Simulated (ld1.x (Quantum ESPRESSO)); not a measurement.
# N: generating and testing a PAW potential

Do these settings give a usable potential? It is generated, then checked for transferability, scattering, ghosts and hardness.

Method: ld1.x (Quantum ESPRESSO) 7.5, BLYP, scalar-relativistic.

## Step 1: Settings

The settings as typed:

* element: nitrogen (N, Z = 7)
* type: PAW
* frozen core: [He]
* valence charge: 5
* reference configuration: 2s1.5 2p3.5
* partial waves: 2s (bound): rcut 0.95, rcutus 1.08 bohr; 2s channel at 0.75 Ry: rcut 0.95, rcutus 1.08 bohr; 2p (bound): rcut 1.15, rcutus 1.40 bohr; 2p channel at 1 Ry: rcut 1.15, rcutus 1.40 bohr
* local potential: all-electron potential smoothed inside 0.95 bohr (lloc = -1)
* core correction: Bessel-smoothed model core inside 1.25 bohr
* augmentation charge: BESSEL, radius 0.75 bohr

An earlier all-electron run gives the scale for the radii.

All-electron outer shells of the reference configuration (BLYP, scalar-relativistic, ld1.x):

```csv
shell,level (eV),outermost node (bohr),outermost maximum (bohr)
1s,-385.76,–,0.15
2s,-18.67,0.32,1.00
2p,-7.27,–,0.97
```

## Step 2: The generation run

N.in

```
 &input
   title='N', zed=7., rel=1, dft='BLYP', iswitch=3,
   config='[He] 2s1.5 2p3.5',
   nld=2, rlderiv=1.55, eminld=-3.0, emaxld=5.0, deld=0.02
 /
 &inputp
   pseudotype=3, lpaw=.true., tm=.true., lloc=-1, rcloc=0.95,
   nlcc=.true., new_core_ps=.true., rcore=1.25,
   which_augfun='BESSEL', rmatch_augfun=0.75,
   file_pseudopw='N.UPF', file_wfcaegen='ae.wfc', file_wfcncgen='nc.wfc', file_beta='beta', file_chi='chi', file_wfcusgen='us.wfc'
 /
4
2S  1  0   1.50   0.00  0.95  1.08  0.0
2S  1  0   0.00   0.75  0.95  1.08  0.0
2P  2  1   3.50   0.00  1.15  1.40  0.0
2P  2  1   0.00   1.00  1.15  1.40  0.0
 &test
   configts(1)='2s1.5 2p3.5'
 /
```

On the command line:

```console
$ ld1.x < N.in > N.out
```

The output, N.out (without the banner and most projector matrices):

```text
     Program LD1 v.7.5
     --------------------------- All-electron run ----------------------------

     N
     scalar relativistic calculation

     atomic number is  7.00
     dft =BLYP   lsd =0 sic =0 latt =0  beta=0.20 tr2=1.0E-14
     Exchange-correlation= BLYP
                           (   1   3   1   3   0   0   0)
     mesh =1085 r(mesh) =  99.89202 a.u. xmin = -7.00 dx = 0.01250
     1 Ry =  13.60569312 eV, c = 137.03599908

     n l     nl                  e(Ry)          e(Ha)          e(eV)
     1 0     1S 1( 2.00)       -28.3531       -14.1765      -385.7632
     2 0     2S 1( 1.50)        -1.3723        -0.6861       -18.6708
     2 1     2P 1( 3.50)        -0.5342        -0.2671        -7.2687

     final scf error:  7.2E-15 reached in  25 iterations

     Etot =    -108.618403 Ry,     -54.309202 Ha,   -1477.828663 eV

     Ekin =     108.430420 Ry,      54.215210 Ha,    1475.271021 eV
     Encl =    -255.485252 Ry,    -127.742626 Ha,   -3476.053942 eV
     Eh   =      51.645284 Ry,      25.822642 Ha,     702.669879 eV
     Exc  =     -13.208854 Ry,      -6.604427 Ha,    -179.715620 eV

     normalization and overlap integrals

     s(1S/1S) =  1.000000  <r> =   0.2297  <r2> =    0.0714  r(max) =   0.1483
     s(2S/2S) =  1.000000  <r> =   1.3187  <r2> =    2.1151  r(max) =   1.0041
     s(2P/2P) =  1.000000  <r> =   1.4789  <r2> =    2.9045  r(max) =   0.9671

     ------------------------ End of All-electron run ------------------------

     --------------------- Generating PAW atomic setup --------------------

      Generating local potential from pseudized AE potential:
      Matching radius rcloc =   0.9500

      Local pseudo, rcloc= 0.955 Estimated cut-off energy=    26.38 Ry

      Computing core charge for nlcc:

       r > 1.26 : true rho core
      Core charge pseudized with two Bessel functions
      Integrated core pseudo-charge :   0.01
      Wfc-us  2S rcutus= 1.082  Estimated cut-off energy=    38.50 Ry
      Wfc-us  2S rcutus= 1.082  Estimated cut-off energy=    43.11 Ry
      Wfc-us  2P rcutus= 1.390  Estimated cut-off energy=    39.91 Ry
      Wfc-us  2P rcutus= 1.390  Estimated cut-off energy=    48.34 Ry

     Required augmentation: BESSEL   radius:    0.750000
     Suggested rho cutoff for augmentation:  96.04 Ry

     Estimated PAW energy =  -27.321174 Ryd

     The PAW screened D coefficients
     1.83230     1.59886     0.00000     0.00000
     1.59886     1.39859     0.00000     0.00000
     0.00000     0.00000    -0.38378    -0.26264
     0.00000     0.00000    -0.26264    -0.16111

     The PAW descreened D coefficients (US)
     0.82993     0.70245     0.00000     0.00000
     0.70245     0.59569     0.00000     0.00000
     0.00000     0.00000     0.89501     0.84092
     0.00000     0.00000     0.84092     0.78407

     ------------------- End of pseudopotential generation -------------------

     [... the all-electron block is printed once more ...]


     Computing logarithmic derivative in   1.54552
     Computing logarithmic derivative in   1.54552
     Computing the partial wave expansion
     R is outside the sphere for l=    0 j= 0.00
     R is outside the sphere for l=    0 j= 0.00
     R is outside the sphere for l=    1 j= 0.00
     R is outside the sphere for l=    1 j= 0.00

     ---------------------- Testing the pseudopotential ----------------------

     N
     scalar relativistic calculation

     atomic number is  7.00   valence charge is  5.00
     dft = SLA  LYP  B88  BLYP   lsd =0 sic =0 latt =0  beta=0.20 tr2=1.0E-14
     mesh =1085 r(mesh) =  99.89202 xmin = -7.00 dx = 0.01250

     n l     nl             e AE (Ry)        e PS (Ry)    De AE-PS (Ry)
     1 0     2S   1( 1.50)       -1.37228       -1.37229        0.00001
     2 1     2P   1( 3.50)       -0.53424       -0.53424        0.00000

     eps = 8.2E-15  iter =  7

     Etot =    -108.618403 Ry,     -54.309202 Ha,   -1477.828663 eV
     Etotps =   -27.321207 Ry,     -13.660604 Ha,    -371.723960 eV

     Ekin =      20.129902 Ry,      10.064951 Ha,     273.881273 eV
     Encl =     -50.487086 Ry,     -25.243543 Ha,    -686.911805 eV
     Ehrt =      16.244829 Ry,       8.122414 Ha,     221.022156 eV
     Ecxc =     -13.208852 Ry,      -6.604426 Ha,    -179.715584 eV
     (Ecc =      -0.003012 Ry,      -0.001506 Ha,      -0.040982 eV)

     ---------------------- End of pseudopotential test ----------------------
```

Run time: 2.2 s. Hardware: 1 thread, shared host. (Generation and the later configuration tests together.)

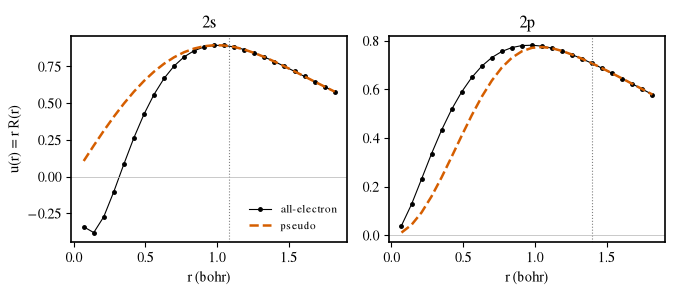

Bound waves of the atom and their pseudo partners (2s, 2p), with the matching radii dotted. The curves join 26 sampled radii.

## Step 3: Transferability test

N.test.in

```
 &input
   title='N', zed=7., rel=1, dft='BLYP', iswitch=2,
   config='[He] 2s1.5 2p3.5'
 /
 &test
   file_pseudo='N.UPF', nconf=8,
   configts(1)='2s1.5 2p3.5',
   configts(2)='2s2 2p3',
   configts(3)='2s2 2p2',
   configts(4)='2s2 2p1',
   configts(5)='2s1 2p4',
   configts(6)='2s1 2p0',
   configts(7)='2s0 2p5',
   configts(8)='2s2 2p0'
 /
```

On the command line:

```console
$ ld1.x < N.test.in > N.test.out
```

N.test.out, the pseudopotential blocks, each with the warnings that came before it:

```text
     ---------------------- Testing the pseudopotential ----------------------

     N
     scalar relativistic calculation

     atomic number is  7.00   valence charge is  5.00
     dft =SLA  LYP  B88  BLYP   lsd =0 sic =0 latt =0  beta=0.20 tr2=1.0E-14
     mesh =1085 r(mesh) =  99.89202 xmin = -7.00 dx = 0.01250

     n l     nl             e AE (Ry)        e PS (Ry)    De AE-PS (Ry)
     1 0     2S   1( 1.50)       -1.37228       -1.37229        0.00001
     2 1     2P   1( 3.50)       -0.53424       -0.53424        0.00000

     eps = 6.7E-15  iter =  7

     Etot =    -108.618403 Ry,     -54.309202 Ha,   -1477.828663 eV
     Etotps =   -27.321207 Ry,     -13.660604 Ha,    -371.723960 eV

     Ekin =      20.129902 Ry,      10.064951 Ha,     273.881272 eV
     Encl =     -50.487086 Ry,     -25.243543 Ha,    -686.911805 eV
     Ehrt =      16.244829 Ry,       8.122414 Ha,     221.022156 eV
     Ecxc =     -13.208852 Ry,      -6.604426 Ha,    -179.715584 eV
     (Ecc =      -0.003012 Ry,      -0.001506 Ha,      -0.040982 eV)

     ---------------------- End of pseudopotential test ----------------------

     ---------------------- Testing the pseudopotential ----------------------

     N
     [...]
     n l     nl             e AE (Ry)        e PS (Ry)    De AE-PS (Ry)
     1 0     2S   1( 2.00)       -1.35585       -1.35609        0.00024
     2 1     2P   1( 3.00)       -0.51918       -0.51914       -0.00004

     eps = 9.7E-15  iter = 23

     Etot =    -109.037081 Ry,     -54.518541 Ha,   -1483.525065 eV
     Etotps =   -27.739955 Ry,     -13.869978 Ha,    -377.421316 eV
     dEtot_ae =      -0.418678 Ry
     dEtot_ps =      -0.418748 Ry,   Delta E=       0.000070 Ry

     [...]
     ---------------------- End of pseudopotential test ----------------------

     Warning: convergence not achieved
     ---------------------- Testing the pseudopotential ----------------------

     N
     [...]
     n l     nl             e AE (Ry)        e PS (Ry)    De AE-PS (Ry)
     1 0     2S   1( 2.00)       -2.37624       -2.37687        0.00063
     2 1     2P   1( 2.00)       -1.52036       -1.52026       -0.00011

     eps = 1.8E-13  iter =201

     Etot =    -108.039367 Ry,     -54.019684 Ha,   -1469.950479 eV
     Etotps =   -26.742271 Ry,     -13.371135 Ha,    -363.847129 eV
     dEtot_ae =       0.579036 Ry
     dEtot_ps =       0.578936 Ry,   Delta E=       0.000099 Ry

     [...]
     ---------------------- End of pseudopotential test ----------------------

     Warning: convergence not achieved
     ---------------------- Testing the pseudopotential ----------------------

     N
     [...]
     n l     nl             e AE (Ry)        e PS (Ry)    De AE-PS (Ry)
     1 0     2S   1( 2.00)       -3.60567       -3.60816        0.00249
     2 1     2P   1( 1.00)       -2.76048       -2.75883       -0.00165

     eps = 4.3E-13  iter =201

     Etot =    -105.917184 Ry,     -52.958592 Ha,   -1441.076706 eV
     Etotps =   -24.620609 Ry,     -12.310305 Ha,    -334.980455 eV
     dEtot_ae =       2.701219 Ry
     dEtot_ps =       2.700598 Ry,   Delta E=       0.000621 Ry

     [...]
     ---------------------- End of pseudopotential test ----------------------

     ---------------------- Testing the pseudopotential ----------------------

     N
     [...]
     n l     nl             e AE (Ry)        e PS (Ry)    De AE-PS (Ry)
     1 0     2S   1( 1.00)       -1.38799       -1.38791       -0.00008
     2 1     2P   1( 4.00)       -0.54858       -0.54858        0.00001

     eps = 6.7E-15  iter = 12

     Etot =    -108.199036 Ry,     -54.099518 Ha,   -1472.122884 eV
     Etotps =   -26.901856 Ry,     -13.450928 Ha,    -366.018403 eV
     dEtot_ae =       0.419367 Ry
     dEtot_ps =       0.419351 Ry,   Delta E=       0.000016 Ry

     [...]
     ---------------------- End of pseudopotential test ----------------------
```

3 tests gave no usable energy difference (2s1 2p0; 2s0 2p5; 2s2 2p0); the test run stopped with "negative rho".

The tests as a table, with energies relative to 2s1.5 2p3.5. A star marks tests that logged a warning.

| valence configuration | charge | ΔE all-electron (eV) | error AE − PS (meV) |
| --- | --- | --- | --- |
| 2s2 2p3 | 0 | -5.696 | +1.0 |
| 2s2 2p2 * | +1 | 7.878 | +1.3 |
| 2s2 2p1 * | +2 | 36.752 | +8.4 |
| 2s1 2p4 | 0 | 5.706 | +0.2 |

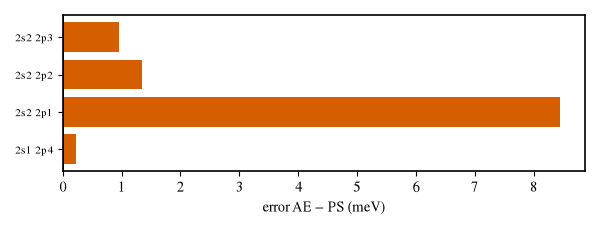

Error of the potential in each test configuration.

## Step 4: Scattering by logarithmic derivatives

Taken from the files of the generation run. The phase is arctan(r·u′/u) with u = r·R, unwrapped, with energies in Ry. A pole is an energy at which the radial function vanishes at the test radius. The pseudo phase is shifted by a multiple of π to meet the all-electron one at the reference energy. Levels narrower than the energy grid can be missing from the poles. The last column is the largest difference on the grid between −1 and +1 Ry.

```tsv
channel	radius (bohr)	reference (Ry)	poles AE	poles PS	window around the reference with phases within 0.05 rad (Ry)	largest difference near zero (rad)
s	1.55	-1.37	0.91	0.91	the whole range	0.000
p	1.55	-0.53	1.34	1.34	the whole range	0.000
```

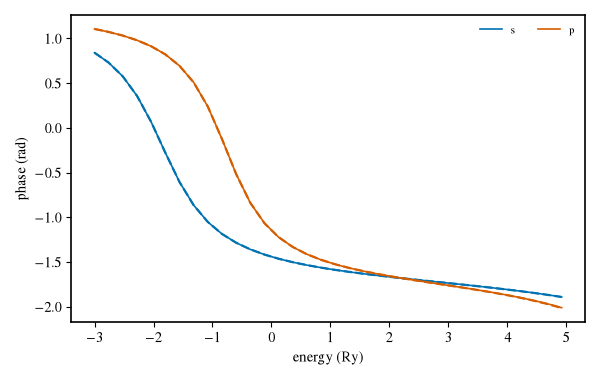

All-electron (solid) and pseudo (dashed) phases against energy.

## Step 5: Plane-wave convergence, by spherical Bessel functions

A separate test, outside the generator: the pseudo-atom's Hamiltonian at the reference potential is diagonalised in spherical Bessel functions j_l(qr) that vanish at 20 bohr, with q² up to the cutoff.

All-electron valence levels (Ry): 2s -1.3723, 2p -0.5342. The lowest levels of each channel (Ry) by cutoff; the last column sums, over occupied levels, occupation times the distance from the level at 400 Ry. A positive value at high cutoff is not a bound level.

| cutoff (Ry) | s #1 | p #1 | d #1 | f #1 | Σ f·Δε (mRy) |
| --- | --- | --- | --- | --- | --- |
| 8 | -1.3518 | -0.1613 | 0.0731 | 0.1184 | 1336.1 |
| 12 | -1.3702 | -0.2802 | 0.0731 | 0.1184 | 892.5 |
| 18 | -1.3720 | -0.4291 | 0.0731 | 0.1184 | 368.4 |
| 25 | -1.3721 | -0.5116 | 0.0731 | 0.1184 | 79.6 |
| 30 | -1.3721 | -0.5282 | 0.0731 | 0.1184 | 21.7 |
| 35 | -1.3721 | -0.5331 | 0.0731 | 0.1184 | 4.4 |
| 40 | -1.3721 | -0.5339 | 0.0731 | 0.1184 | 1.7 |
| 50 | -1.3722 | -0.5340 | 0.0731 | 0.1184 | 0.9 |
| 60 | -1.3722 | -0.5341 | 0.0731 | 0.1184 | 0.5 |
| 400 | -1.3723 | -0.5343 | 0.0731 | 0.1184 | 0.0 |

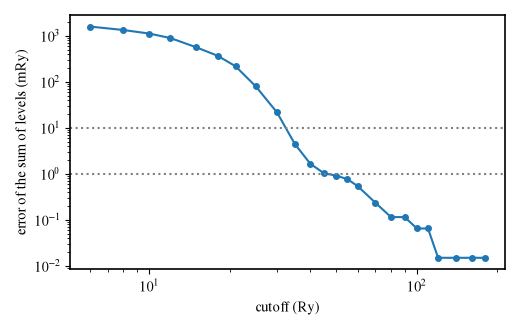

Occupation-weighted error of the valence levels against the cutoff; the dotted lines mark 10 and 1 mRy.

The sum stays within 10 mRy from 35 Ry and within 1 mRy from 50 Ry. The sum leaves out empty levels, which can need more. Ghost test: no level below the all-electron spectrum of its channel (s, p, d, f tested).

## Step 6: Outcome

| quantity | value |
| --- | --- |
| cutoffs for 10 and 1 mRy, occupied levels | 35 Ry and 50 Ry |
| bound ghosts | none found |
| largest test error (AE − PS) | +8.4 meV, for 2s2 2p1 (one of 2 tests with a warning) (3 tests unsolved) |
| largest phase difference near zero energy, channels read | 0.000 rad |
| lowest eigenvalue of the overlap (Bessel basis) | 0.531 (s) |

What this shows: The worst unpolarised test, 2s2 2p1, is off by 8.4 meV on 36.8 eV; by total energies transferability rates as good where solved. The test run broke off, so later configurations gave nothing; the verdict rests on few tests. It counts as soft on the atom at that tolerance, with 35 Ry needed at the looser tolerance. The slowest occupied level is 2p: taken alone it needs 40 Ry to come within 1 mRy, against 15 Ry for 2s. The Bessel-basis test finds no level below the valence levels. Near zero energy the phases of the channels with partial waves agree within 0.001 rad. These are tests on the free atom; a crystal test is still owed.
